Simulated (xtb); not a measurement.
# Energy and gradient calculation, with input and output: CH$_{4}$BFGe

- system: CH$_{4}$BFGe
- method: GFN-FF (xtb 6.7.1)

The geometry was optimised with GFN2-xTB.

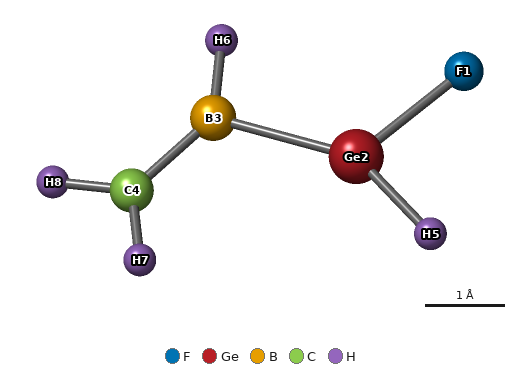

**Figure 1.** The structure as given in the input (ball-and-stick view, seen at a tilt; atoms are numbered from 1 in the order of the input). Sticks mark near contacts. Bond lengths as drawn: B–C 1.42 Å, B–Ge 2.07 Å, B–H 1.17 Å, C–H 1.08 Å, F–Ge 1.80 Å and Ge–H 1.64 Å.

Input file (coord)
```
$coord
     -4.631624245152      2.778407629254      1.059418259988  f
     -2.190910674369      1.239017830872     -0.744589887625  ge
      0.782686766298     -0.250143047117      1.316118656757  b
      2.598997030982     -1.560649217283     -0.177861022850  c
     -3.658585366320      1.729666321870     -3.422294011697  h
      0.500437272323      0.209835188878      3.455609883274  h
      2.525448890211     -1.787662016635     -2.208390641021  h
      4.247764177456     -2.466187078943      0.616731018033  h
$end
```

Launch command:
```bash
xtb coord --chrg 0 --gfnff --grad -P 1 > run.log
```

The program's output
```
* xtb version 6.7.1
   ID    Z sym.   atoms
    1    9 f      1
    2   32 ge     2
    3    5 b      3
    4    6 c      4
    5    1 h      5-8

           -------------------------------------------------
          |                Calculation Setup                |
           -------------------------------------------------

          program call               : xtb coord --chrg 0 --gfnff --grad -P 1
          coordinate file            : coord
          omp threads                :                     1

          ==================== Thresholds ====================
          CN  :   150.00000
          rep :   500.00000
          disp:  2500.00000
          HB1 :   250.00000
          HB2 :   450.00000

          Pauling EN used:
          Z : 1  EN :  2.20
          Z : 5  EN :  2.04
          Z : 6  EN :  2.55
          Z : 9  EN :  3.98
          Z :32  EN :  2.01
          electric field strengths (au): 0.000

           -------------------------------------------------
          |           Force Field Initialization            |
           -------------------------------------------------

          distances ...
          ----------------------------------------
          generating topology and atomic info file ...
          pair mat ...
          computing topology distances matrix with Floyd-Warshall algo ...
          making topology EEQ charges ...
          #fragments for EEQ constrain: 1
          ----------------------------------------
          generating topology and atomic info file ...
          pair mat ...
          computing topology distances matrix with Floyd-Warshall algo ...
          making topology EEQ charges ...
          #fragments for EEQ constrain: 1
          rings ...
          # BATM   24
          # H in HB   4

  atom   neighbors  erfCN metchar sp-hybrid imet pi  qest     coordinates
    1  f       1    0.97   0.00         0    0    0  -0.343   -4.631624    2.778408    1.059418
    2  ge      3    2.70   0.06         2    0    0   0.284   -2.190911    1.239018   -0.744590
    3  b       3    2.74   0.03         2    0    1  -0.098    0.782687   -0.250143    1.316119
    4  c       3    2.80   0.00         2    0    1  -0.040    2.598997   -1.560649   -0.177861
    5  h       1    0.90   0.03         0    0    0   0.009   -3.658585    1.729666   -3.422294
    6  h       1    0.96   0.01         0    0    0   0.072    0.500437    0.209835    3.455610
    7  h       1    0.97   0.00         0    0    0   0.058    2.525449   -1.787662   -2.208391
    8  h       1    0.97   0.00         0    0    0   0.058    4.247764   -2.466187    0.616731

          #atoms :   8
          #bonds :   7
          #angl  :   9
          #tors  :   10
          #nmol  :   1
          #optfrag :   1
           -------------------------------------------------
          |                   G F N - F F                   |
          |          A general generic force-field          |
          |                  Version 1.0.3                  |
           -------------------------------------------------
          Number of HB bonds (bound hydrogen)     2
          Number of HB bonds (unbound hydrogen)   2
          Number of XB bonds                      0

 E+G (total)                   0 d,  0 h,  0 min,  0.000 sec
 distance/D3 list               ...        0 min,  0.000 sec (  1.512%)
 non bonded repulsion           ...        0 min,  0.000 sec (  5.531%)
 dCN                            ...        0 min,  0.000 sec (  3.521%)
 EEQ energy and q               ...        0 min,  0.000 sec ( 15.432%)
 D3                             ...        0 min,  0.000 sec (  9.373%)
 EEQ gradient                   ...        0 min,  0.000 sec (  2.683%)
 bonds                          ...        0 min,  0.000 sec (  9.941%)
 bend and torsion               ...        0 min,  0.000 sec ( 12.951%)
 bonded ATM                     ...        0 min,  0.000 sec (  3.516%)
 HB/XB (incl list setup)        ...        0 min,  0.000 sec ( 23.816%)

         :::::::::::::::::::::::::::::::::::::::::::::::::::::
         ::                     SUMMARY                     ::
         :::::::::::::::::::::::::::::::::::::::::::::::::::::
         :: total energy              -0.822026992299 Eh    ::
         :: gradient norm              0.089637382010 Eh/a0 ::
         ::.................................................::
         :: bond energy               -0.822710220228 Eh    ::
         :: angle energy               0.012414644545 Eh    ::
         :: torsion energy             0.000001252281 Eh    ::
         :: repulsion energy           0.030385744833 Eh    ::
         :: electrostat energy        -0.039512570627 Eh    ::
         :: dispersion energy         -0.002727670734 Eh    ::
         :: HB energy                 -0.000000056517 Eh    ::
         :: XB energy                  0.000000000000 Eh    ::
         :: bonded atm energy          0.000121884146 Eh    ::
         :: external energy            0.000000000000 Eh    ::
         :: add. restraining           0.000000000000 Eh    ::
         :: total charge              -0.000000000000 e     ::
         :::::::::::::::::::::::::::::::::::::::::::::::::::::

           -------------------------------------------------
          |                Property Printout                |
           -------------------------------------------------

molecular dipole:
                 x           y           z       tot (Debye)
 q only:        0.992      -0.615      -0.535       3.262

           -------------------------------------------------
          | TOTAL ENERGY               -0.822026992299 Eh   |
          | GRADIENT NORM               0.089637382010 Eh/α |
           -------------------------------------------------
########################################################################
[WARNING] Runtime exception occurred
-1- gfnff_setup: Could not read topology file.
########################################################################

------------------------------------------------------------------------
------------------------------------------------------------------------
 total:
 *  cpu-time:     0 d,  0 h,  0 min,  0.002 sec
 * ratio c/w:     1.000 speedup
 SCF:
 *  cpu-time:     0 d,  0 h,  0 min,  0.000 sec
 * ratio c/w:     0.998 speedup
```

Standard error
```
normal termination of xtb
```

Key numbers

| quantity | value |
| --- | --- |
| outcome | converged |
| total energy | −0.822027 hartree |
| dispersion energy | −0.002728 hartree |
| largest force | 2.443 eV/Å |
| dipole moment | 3.26 D |
| hardware | 1 thread of Arm Neoverse V2, 24 GiB of memory available, shared host |
| peak memory | 0.073 GiB |
